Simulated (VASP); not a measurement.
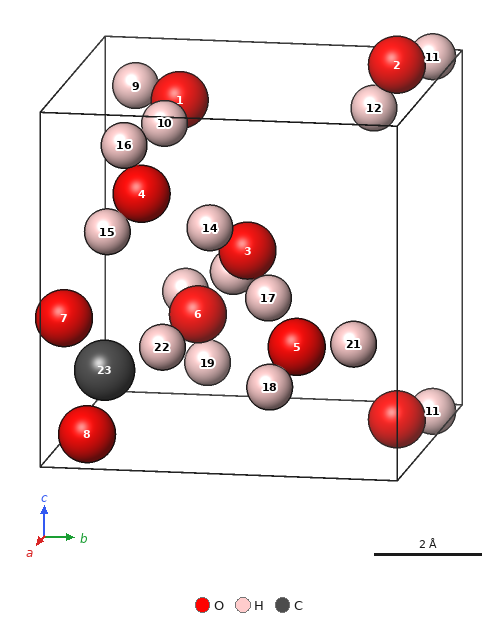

The starting structure (spheres-only view of the cell of the calculation, seen slightly off an axis; bonded neighbours outside the cell are drawn too; atoms are numbered from 1 in the order of the input).

**Run report: CH14O8, molecular dynamics (part 1 of 5)**

CH14O8 (disordered cell, 23 atoms in the cell), computed with Kohn-Sham DFT of a periodic cell, PBEsol, VASP PAW PBE potentials, recommended, no spin polarisation (VASP 6.6.1).

It belongs to a series of runs on one base structure; here: dynamics from the last frame of the run before.

## INCAR
```
SYSTEM = H14CO8
PREC = Accurate ; ENCUT = 520
EDIFF = 1E-5 ; ISMEAR = -1
SIGMA = 0.05 ; LREAL = Auto
LASPH = .True. ; NELM = 100
ALGO = Fast ; ISIF = 2
LWAVE = .False. ; LCHARG = .False.
GGA = PS ; IBRION = 0
NSW = 40 ; POTIM = 0.5
TEBEG = 500.0 ; TEEND = 500.0
ISYM = 0 ; NELMIN = 4
RANDOM_SEED = 5222 0 0 ; MDALGO = 3
LANGEVIN_GAMMA = 50 50 50
```

## KPOINTS
```
Automatic mesh
0
Gamma
  1 1 1
  0 0 0
```

## POSCAR
```
H14CO8
1.0
    6.8105660000      0.0000000000      0.0000000000
    0.0000000000      6.8105660000      0.0000000000
    0.0000000000      0.0000000000      6.8105660000
O H C
8 14 1
Direct
    0.3375448600      0.2703475300      0.9031289300
    0.2044365800      0.8544275600      0.9971012400
    0.6201502800      0.5115950800      0.5487392500
    0.8164348700      0.2507388200      0.7407312000
    0.8459505600      0.6905332000      0.3326182400
    0.3967366600      0.3320869800      0.3140664800
    0.8742238100      0.0439635500      0.3943808500
    0.9778327500      0.1274004600      0.0927546700
    0.2938400000      0.1389670500      0.9294674600
    0.4719906000      0.2524259500      0.8654851000
    0.0883700200      0.9335192000      0.9978058000
    0.1897963100      0.7874280500      0.8688986400
    0.5143113500      0.4525411500      0.4645900000
    0.6984503900      0.4205869200      0.6260818700
    0.8647468100      0.1636594700      0.6406978300
    0.8400337300      0.2061206300      0.8804284000
    0.7132901400      0.5872580100      0.4377532500
    0.9275486900      0.6296838200      0.2342099500
    0.3704999300      0.3543938500      0.1731314400
    0.2759168600      0.2755850600      0.3509507600
    0.8899758200     -0.1421212200      0.3562088800
    0.8984449700      0.3241885900      0.3285457300
    0.9118034100      0.1644716300      0.2603309400
```

Run on 1 thread of Intel Xeon @ 2.50GHz (Skylake/Cascade Lake), 176 GiB of memory available, shared host.

Run as:
```bash
cat potpaw_PBE.64/O/POTCAR potpaw_PBE.64/H/POTCAR potpaw_PBE.64/C/POTCAR > POTCAR
mpirun -np 1 vasp_gam > vasp.out
```

## OSZICAR
```
N       E                     dE             d eps       ncg     rms          rms(c)
DAV:   1     0.528115311950E+03    0.52812E+03   -0.35054E+04    98   0.130E+03
DAV:   2    -0.665750326079E+02   -0.59469E+03   -0.57530E+03   111   0.305E+02
DAV:   3    -0.128672856144E+03   -0.62098E+02   -0.61800E+02   100   0.109E+02
DAV:   4    -0.129849799900E+03   -0.11769E+01   -0.11734E+01   116   0.167E+01
DAV:   5    -0.129873969991E+03   -0.24170E-01   -0.24156E-01   108   0.224E+00    0.201E+01
RMM:   6    -0.119329613179E+03    0.10544E+02   -0.33722E+01    90   0.243E+01    0.761E+00
RMM:   7    -0.119155811758E+03    0.17380E+00   -0.47085E+00    90   0.818E+00    0.487E+00
RMM:   8    -0.119037427944E+03    0.11838E+00   -0.64784E-01    90   0.413E+00    0.691E-01
RMM:   9    -0.119045377446E+03   -0.79495E-02   -0.16352E-01    93   0.145E+00    0.363E-01
RMM:  10    -0.119055583722E+03   -0.10206E-01   -0.46208E-02    91   0.777E-01    0.227E-01
RMM:  11    -0.119057779598E+03   -0.21959E-02   -0.74513E-03    91   0.342E-01    0.934E-02
RMM:  12    -0.119059071233E+03   -0.12916E-02   -0.27971E-03    90   0.238E-01    0.498E-02
RMM:  13    -0.119059231971E+03   -0.16074E-03   -0.74761E-04    97   0.902E-02    0.238E-02
RMM:  14    -0.119059233151E+03   -0.11807E-05   -0.16571E-04    87   0.550E-02    0.159E-02
RMM:  15    -0.119059227425E+03    0.57266E-05   -0.17785E-05    60   0.179E-02
      1 T=   490. E= -.11760283E+03 F= -.11905923E+03 E0= -.11905923E+03  EK= 0.14564E+01 SP= 0.00E+00 SK= 0.00E+00
       N       E                     dE             d eps       ncg     rms          rms(c)
DAV:   1    -0.119009477619E+03    0.49756E-01   -0.21023E+00   108   0.804E+00    0.521E-01
RMM:   2    -0.119010840217E+03   -0.13626E-02   -0.53354E-02    90   0.119E+00    0.297E-01
RMM:   3    -0.119010773452E+03    0.66765E-04   -0.95711E-03    90   0.472E-01    0.127E-01
RMM:   4    -0.119010808531E+03   -0.35079E-04   -0.11251E-03    90   0.169E-01    0.680E-02
RMM:   5    -0.119010868191E+03   -0.59660E-04   -0.49641E-04    90   0.110E-01    0.257E-02
RMM:   6    -0.119010862460E+03    0.57309E-05   -0.13074E-04    90   0.481E-02    0.105E-02
RMM:   7    -0.119010865182E+03   -0.27212E-05   -0.29325E-05    69   0.236E-02
      2 T=   466. E= -.11762481E+03 F= -.11901087E+03 E0= -.11901087E+03  EK= 0.13861E+01 SP= 0.00E+00 SK= 0.00E+00
       N       E                     dE             d eps       ncg     rms          rms(c)
DAV:   1    -0.118922222186E+03    0.88640E-01   -0.16477E-01   103   0.294E+00    0.186E-01
RMM:   2    -0.118924211230E+03   -0.19890E-02   -0.23879E-02    90   0.805E-01    0.990E-02
RMM:   3    -0.118924308984E+03   -0.97754E-04   -0.18461E-03    90   0.236E-01    0.609E-02
RMM:   4    -0.118924326285E+03   -0.17301E-04   -0.32458E-04    91   0.912E-02    0.287E-02
RMM:   5    -0.118924330210E+03   -0.39249E-05   -0.62354E-05    87   0.414E-02
      3 T=   431. E= -.11764305E+03 F= -.11892433E+03 E0= -.11892433E+03  EK= 0.12813E+01 SP= 0.00E+00 SK= 0.00E+00
       N       E                     dE             d eps       ncg     rms          rms(c)
DAV:   1    -0.118816777521E+03    0.10755E+00   -0.12891E-01   108   0.271E+00    0.157E-01
RMM:   2    -0.118818618205E+03   -0.18407E-02   -0.20950E-02    90   0.751E-01    0.882E-02
RMM:   3    -0.118818659207E+03   -0.41002E-04   -0.13765E-03    90   0.212E-01    0.572E-02
RMM:   4    -0.118818655284E+03    0.39227E-05   -0.26261E-04    91   0.822E-02    0.268E-02
RMM:   5    -0.118818655569E+03   -0.28541E-06   -0.47228E-05    79   0.357E-02
      4 T=   405. E= -.11761402E+03 F= -.11881866E+03 E0= -.11881866E+03  EK= 0.12046E+01 SP= 0.00E+00 SK= 0.00E+00
       N       E                     dE             d eps       ncg     rms          rms(c)
DAV:   1    -0.118722413519E+03    0.96242E-01   -0.13291E-01   103   0.271E+00    0.160E-01
RMM:   2    -0.118724235434E+03   -0.18219E-02   -0.20833E-02    90   0.756E-01    0.889E-02
RMM:   3    -0.118724296532E+03   -0.61098E-04   -0.13427E-03    90   0.207E-01    0.591E-02
RMM:   4    -0.118724289441E+03    0.70909E-05   -0.30121E-04    90   0.872E-02    0.222E-02
RMM:   5    -0.118724292839E+03   -0.33981E-05   -0.56378E-05    83   0.360E-02
      5 T=   413. E= -.11749505E+03 F= -.11872429E+03 E0= -.11872429E+03  EK= 0.12292E+01 SP= 0.00E+00 SK= 0.00E+00
       N       E                     dE             d eps       ncg     rms          rms(c)
DAV:   1    -0.118655155656E+03    0.69134E-01   -0.15436E-01   100   0.300E+00    0.150E-01
RMM:   2    -0.118657244971E+03   -0.20893E-02   -0.22937E-02    90   0.807E-01    0.101E-01
RMM:   3    -0.118657281642E+03   -0.36670E-04   -0.14989E-03    90   0.224E-01    0.720E-02
RMM:   4    -0.118657252143E+03    0.29499E-04   -0.40669E-04    90   0.101E-01    0.235E-02
RMM:   5    -0.118657252337E+03   -0.19462E-06   -0.53315E-05    81   0.374E-02
      6 T=   429. E= -.11738178E+03 F= -.11865725E+03 E0= -.11865725E+03  EK= 0.12755E+01 SP= 0.00E+00 SK= 0.00E+00
       N       E                     dE             d eps       ncg     rms          rms(c)
DAV:   1    -0.118582627921E+03    0.74624E-01   -0.11140E-01    95   0.272E+00    0.129E-01
RMM:   2    -0.118584592042E+03   -0.19641E-02   -0.21705E-02    90   0.784E-01    0.801E-02
RMM:   3    -0.118584646657E+03   -0.54615E-04   -0.13621E-03    90   0.215E-01    0.599E-02
RMM:   4    -0.118584619816E+03    0.26841E-04   -0.31307E-04    90   0.897E-02    0.250E-02
RMM:   5    -0.118584622025E+03   -0.22089E-05   -0.58103E-05    84   0.368E-02
      7 T=   425. E= -.11731978E+03 F= -.11858462E+03 E0= -.11858462E+03  EK= 0.12648E+01 SP= 0.00E+00 SK= 0.00E+00
       N       E                     dE             d eps       ncg     rms          rms(c)
DAV:   1    -0.118542851523E+03    0.41768E-01   -0.12841E-01   103   0.278E+00    0.148E-01
RMM:   2    -0.118544636508E+03   -0.17850E-02   -0.20878E-02    90   0.768E-01    0.855E-02
RMM:   3    -0.118544689893E+03   -0.53384E-04   -0.13826E-03    90   0.214E-01    0.585E-02
RMM:   4    -0.118544680547E+03    0.93458E-05   -0.28143E-04    90   0.863E-02    0.250E-02
RMM:   5    -0.118544683588E+03   -0.30411E-05   -0.53379E-05    84   0.363E-02
      8 T=   410. E= -.11732598E+03 F= -.11854468E+03 E0= -.11854468E+03  EK= 0.12187E+01 SP= 0.00E+00 SK= 0.00E+00
       N       E                     dE             d eps       ncg     rms          rms(c)
DAV:   1    -0.118538826812E+03    0.58537E-02   -0.12060E-01   100   0.275E+00    0.141E-01
RMM:   2    -0.118540682595E+03   -0.18558E-02   -0.21473E-02    90   0.783E-01    0.856E-02
RMM:   3    -0.118540714716E+03   -0.32122E-04   -0.13391E-03    90   0.214E-01    0.606E-02
RMM:   4    -0.118540685802E+03    0.28914E-04   -0.35046E-04    90   0.933E-02    0.239E-02
RMM:   5    -0.118540685641E+03    0.16103E-06   -0.57906E-05    81   0.360E-02
      9 T=   415. E= -.11730545E+03 F= -.11854069E+03 E0= -.11854069E+03  EK= 0.12352E+01 SP= 0.00E+00 SK= 0.00E+00
       N       E                     dE             d eps       ncg     rms          rms(c)
DAV:   1    -0.118550242969E+03   -0.95572E-02   -0.80175E-02   116   0.262E+00    0.110E-01
RMM:   2    -0.118551990989E+03   -0.17480E-02   -0.18826E-02    90   0.734E-01    0.659E-02
RMM:   3    -0.118552055764E+03   -0.64776E-04   -0.11518E-03    90   0.198E-01    0.524E-02
RMM:   4    -0.118552038489E+03    0.17275E-04   -0.22399E-04    90   0.767E-02    0.249E-02
RMM:   5    -0.118552038052E+03    0.43678E-06   -0.51593E-05    77   0.352E-02
     10 T=   456. E= -.11719762E+03 F= -.11855204E+03 E0= -.11855204E+03  EK= 0.13544E+01 SP= 0.00E+00 SK= 0.00E+00
       N       E                     dE             d eps       ncg     rms          rms(c)
DAV:   1    -0.118583872557E+03   -0.31834E-01   -0.16002E-01   103   0.307E+00    0.164E-01
RMM:   2    -0.118586250711E+03   -0.23782E-02   -0.27195E-02    90   0.862E-01    0.878E-02
RMM:   3    -0.118586361238E+03   -0.11053E-03   -0.17455E-03    90   0.238E-01    0.651E-02
RMM:   4    -0.118586349551E+03    0.11687E-04   -0.29915E-04    90   0.910E-02    0.312E-02
RMM:   5    -0.118586353384E+03   -0.38334E-05   -0.75469E-05    89   0.449E-02
     11 T=   487. E= -.11713985E+03 F= -.11858635E+03 E0= -.11858635E+03  EK= 0.14465E+01 SP= 0.00E+00 SK= 0.00E+00
       N       E                     dE             d eps       ncg     rms          rms(c)
DAV:   1    -0.118630572835E+03   -0.44223E-01   -0.12842E-01   108   0.293E+00    0.161E-01
RMM:   2    -0.118632858446E+03   -0.22856E-02   -0.25787E-02    90   0.841E-01    0.969E-02
RMM:   3    -0.118632944097E+03   -0.85651E-04   -0.16706E-03    90   0.231E-01    0.690E-02
RMM:   4    -0.118632940689E+03    0.34086E-05   -0.32450E-04    90   0.927E-02    0.299E-02
RMM:   5    -0.118632946093E+03   -0.54042E-05   -0.57278E-05    86   0.393E-02
     12 T=   521. E= -.11708483E+03 F= -.11863295E+03 E0= -.11863295E+03  EK= 0.15481E+01 SP= 0.00E+00 SK= 0.00E+00
       N       E                     dE             d eps       ncg     rms          rms(c)
DAV:   1    -0.118666517492E+03   -0.33577E-01   -0.13655E-01   100   0.307E+00    0.158E-01
RMM:   2    -0.118669001334E+03   -0.24838E-02   -0.27964E-02    90   0.867E-01    0.927E-02
RMM:   3    -0.118669097325E+03   -0.95991E-04   -0.18725E-03    90   0.244E-01    0.694E-02
RMM:   4    -0.118669077174E+03    0.20151E-04   -0.39344E-04    90   0.101E-01    0.271E-02
RMM:   5    -0.118669080519E+03   -0.33450E-05   -0.70493E-05    87   0.410E-02
     13 T=   553. E= -.11702624E+03 F= -.11866908E+03 E0= -.11866908E+03  EK= 0.16428E+01 SP= 0.00E+00 SK= 0.00E+00
       N       E                     dE             d eps       ncg     rms          rms(c)
DAV:   1    -0.118675012724E+03   -0.59355E-02   -0.11905E-01   100   0.301E+00    0.153E-01
RMM:   2    -0.118677603906E+03   -0.25912E-02   -0.28570E-02    90   0.889E-01    0.931E-02
RMM:   3    -0.118677721682E+03   -0.11778E-03   -0.19092E-03    90   0.245E-01    0.721E-02
RMM:   4    -0.118677689883E+03    0.31799E-04   -0.37958E-04    90   0.101E-01    0.287E-02
RMM:   5    -0.118677691944E+03   -0.20616E-05   -0.73000E-05    87   0.434E-02
     14 T=   551. E= -.11703965E+03 F= -.11867769E+03 E0= -.11867769E+03  EK= 0.16380E+01 SP= 0.00E+00 SK= 0.00E+00
       N       E                     dE             d eps       ncg     rms          rms(c)
DAV:   1    -0.118692288139E+03   -0.14598E-01   -0.10508E-01   108   0.297E+00    0.146E-01
RMM:   2    -0.118695049834E+03   -0.27617E-02   -0.29312E-02    90   0.907E-01    0.913E-02
RMM:   3    -0.118695172127E+03   -0.12229E-03   -0.19325E-03    90   0.248E-01    0.719E-02
RMM:   4    -0.118695158784E+03    0.13344E-04   -0.45459E-04    90   0.107E-01    0.279E-02
RMM:   5    -0.118695162427E+03   -0.36436E-05   -0.64256E-05    86   0.407E-02
     15 T=   548. E= -.11706658E+03 F= -.11869516E+03 E0= -.11869516E+03  EK= 0.16286E+01 SP= 0.00E+00 SK= 0.00E+00
       N       E                     dE             d eps       ncg     rms          rms(c)
DAV:   1    -0.118722559411E+03   -0.27401E-01   -0.11113E-01   100   0.297E+00    0.148E-01
RMM:   2    -0.118725181781E+03   -0.26224E-02   -0.27875E-02    90   0.897E-01    0.969E-02
RMM:   3    -0.118725257478E+03   -0.75696E-04   -0.16993E-03    90   0.240E-01    0.754E-02
RMM:   4    -0.118725228611E+03    0.28866E-04   -0.53798E-04    90   0.112E-01    0.277E-02
RMM:   5    -0.118725231461E+03   -0.28497E-05   -0.63113E-05    86   0.397E-02
     16 T=   577. E= -.11701127E+03 F= -.11872523E+03 E0= -.11872523E+03  EK= 0.17140E+01 SP= 0.00E+00 SK= 0.00E+00
       N       E                     dE             d eps       ncg     rms          rms(c)
DAV:   1    -0.118782491387E+03   -0.57263E-01   -0.10956E-01   108   0.306E+00    0.151E-01
RMM:   2    -0.118785177152E+03   -0.26858E-02   -0.29571E-02    90   0.918E-01    0.105E-01
RMM:   3    -0.118785229531E+03   -0.52378E-04   -0.18528E-03    90   0.248E-01    0.828E-02
RMM:   4    -0.118785158439E+03    0.71092E-04   -0.64161E-04    90   0.124E-01    0.281E-02
RMM:   5    -0.118785158451E+03   -0.12001E-07   -0.68303E-05    85   0.423E-02
     17 T=   638. E= -.11688829E+03 F= -.11878516E+03 E0= -.11878516E+03  EK= 0.18969E+01 SP= 0.00E+00 SK= 0.00E+00
       N       E                     dE             d eps       ncg     rms          rms(c)
DAV:   1    -0.118884704051E+03   -0.99546E-01   -0.92479E-02   116   0.319E+00    0.135E-01
RMM:   2    -0.118887709742E+03   -0.30057E-02   -0.32160E-02    90   0.938E-01    0.102E-01
RMM:   3    -0.118887796679E+03   -0.86938E-04   -0.19650E-03    90   0.255E-01    0.881E-02
RMM:   4    -0.118887714259E+03    0.82421E-04   -0.68043E-04    90   0.125E-01    0.315E-02
RMM:   5    -0.118887723236E+03   -0.89771E-05   -0.10460E-04    89   0.498E-02    0.244E-02
RMM:   6    -0.118887712768E+03    0.10468E-04   -0.93817E-05    85   0.408E-02    0.822E-03
RMM:   7    -0.118887711897E+03    0.87122E-06   -0.67859E-06    57   0.125E-02
     18 T=   664. E= -.11691481E+03 F= -.11888771E+03 E0= -.11888771E+03  EK= 0.19729E+01 SP= 0.00E+00 SK= 0.00E+00
       N       E                     dE             d eps       ncg     rms          rms(c)
DAV:   1    -0.118982400019E+03   -0.94687E-01   -0.14318E-01   100   0.339E+00    0.170E-01
RMM:   2    -0.118985814473E+03   -0.34145E-02   -0.38179E-02    90   0.103E+00    0.107E-01
RMM:   3    -0.118985933078E+03   -0.11861E-03   -0.23388E-03    90   0.279E-01    0.891E-02
RMM:   4    -0.118985850578E+03    0.82500E-04   -0.65203E-04    90   0.127E-01    0.329E-02
RMM:   5    -0.118985866748E+03   -0.16171E-04   -0.13807E-04    90   0.554E-02    0.253E-02
RMM:   6    -0.118985856181E+03    0.10568E-04   -0.12680E-04    86   0.471E-02    0.119E-02
RMM:   7    -0.118985853682E+03    0.24988E-05   -0.93858E-06    57   0.146E-02
     19 T=   681. E= -.11696087E+03 F= -.11898585E+03 E0= -.11898585E+03  EK= 0.20250E+01 SP= 0.00E+00 SK= 0.00E+00
       N       E                     dE             d eps       ncg     rms          rms(c)
DAV:   1    -0.119038142742E+03   -0.52287E-01   -0.11907E-01   103   0.347E+00    0.175E-01
RMM:   2    -0.119041639346E+03   -0.34966E-02   -0.39971E-02    90   0.107E+00    0.108E-01
RMM:   3    -0.119041758291E+03   -0.11895E-03   -0.24047E-03    90   0.285E-01    0.886E-02
RMM:   4    -0.119041680972E+03    0.77320E-04   -0.61732E-04    90   0.126E-01    0.322E-02
RMM:   5    -0.119041687689E+03   -0.67172E-05   -0.10108E-04    89   0.512E-02    0.199E-02
RMM:   6    -0.119041683119E+03    0.45699E-05   -0.79104E-05    81   0.380E-02
     20 T=   697. E= -.11697071E+03 F= -.11904168E+03 E0= -.11904168E+03  EK= 0.20710E+01 SP= 0.00E+00 SK= 0.00E+00
       N       E                     dE             d eps       ncg     rms          rms(c)
DAV:   1    -0.119034346044E+03    0.73416E-02   -0.12452E-01   100   0.339E+00    0.167E-01
RMM:   2    -0.119037401244E+03   -0.30552E-02   -0.34668E-02    90   0.101E+00    0.931E-02
RMM:   3    -0.119037517385E+03   -0.11614E-03   -0.20949E-03    90   0.269E-01    0.748E-02
RMM:   4    -0.119037462630E+03    0.54755E-04   -0.50103E-04    90   0.112E-01    0.287E-02
RMM:   5    -0.119037468367E+03   -0.57367E-05   -0.10909E-04    88   0.507E-02    0.165E-02
RMM:   6    -0.119037464348E+03    0.40194E-05   -0.50186E-05    73   0.313E-02
     21 T=   703. E= -.11694791E+03 F= -.11903746E+03 E0= -.11903746E+03  EK= 0.20896E+01 SP= 0.00E+00 SK= 0.00E+00
       N       E                     dE             d eps       ncg     rms          rms(c)
DAV:   1    -0.118977267984E+03    0.60200E-01   -0.12123E-01   108   0.330E+00    0.191E-01
RMM:   2    -0.118980126349E+03   -0.28584E-02   -0.35245E-02    90   0.102E+00    0.841E-02
RMM:   3    -0.118980277457E+03   -0.15111E-03   -0.22191E-03    90   0.270E-01    0.676E-02
RMM:   4    -0.118980248399E+03    0.29058E-04   -0.39305E-04    90   0.101E-01    0.293E-02
RMM:   5    -0.118980256407E+03   -0.80082E-05   -0.12311E-04    88   0.534E-02    0.140E-02
RMM:   6    -0.118980253981E+03    0.24266E-05   -0.42616E-05    72   0.277E-02
     22 T=   691. E= -.11692462E+03 F= -.11898025E+03 E0= -.11898025E+03  EK= 0.20556E+01 SP= 0.00E+00 SK= 0.00E+00
       N       E                     dE             d eps       ncg     rms          rms(c)
DAV:   1    -0.118908892946E+03    0.71363E-01   -0.15329E-01   116   0.338E+00    0.194E-01
RMM:   2    -0.118911870050E+03   -0.29771E-02   -0.34600E-02    90   0.994E-01    0.100E-01
RMM:   3    -0.118912023050E+03   -0.15300E-03   -0.21450E-03    90   0.270E-01    0.764E-02
RMM:   4    -0.118911997935E+03    0.25115E-04   -0.42594E-04    90   0.108E-01    0.276E-02
RMM:   5    -0.118912003948E+03   -0.60132E-05   -0.82376E-05    90   0.472E-02
     23 T=   664. E= -.11693897E+03 F= -.11891200E+03 E0= -.11891200E+03  EK= 0.19730E+01 SP= 0.00E+00 SK= 0.00E+00
       N       E                     dE             d eps       ncg     rms          rms(c)
DAV:   1    -0.118858472162E+03    0.53526E-01   -0.16839E-01   100   0.334E+00    0.201E-01
RMM:   2    -0.118861175319E+03   -0.27032E-02   -0.33342E-02    90   0.973E-01    0.998E-02
RMM:   3    -0.118861299619E+03   -0.12430E-03   -0.22279E-03    90   0.266E-01    0.716E-02
RMM:   4    -0.118861275811E+03    0.23808E-04   -0.42411E-04    91   0.103E-01    0.286E-02
RMM:   5    -0.118861275211E+03    0.59965E-06   -0.85523E-05    88   0.470E-02
     24 T=   622. E= -.11701301E+03 F= -.11886128E+03 E0= -.11886128E+03  EK= 0.18483E+01 SP= 0.00E+00 SK= 0.00E+00
```

Run time: the PBEsol dynamics run behind this (23 atoms in its input) took 14 min on one MPI rank of Intel Xeon Platinum 8259CL (Skylake/Cascade Lake). The machine was shared with other jobs, which can slow a run.
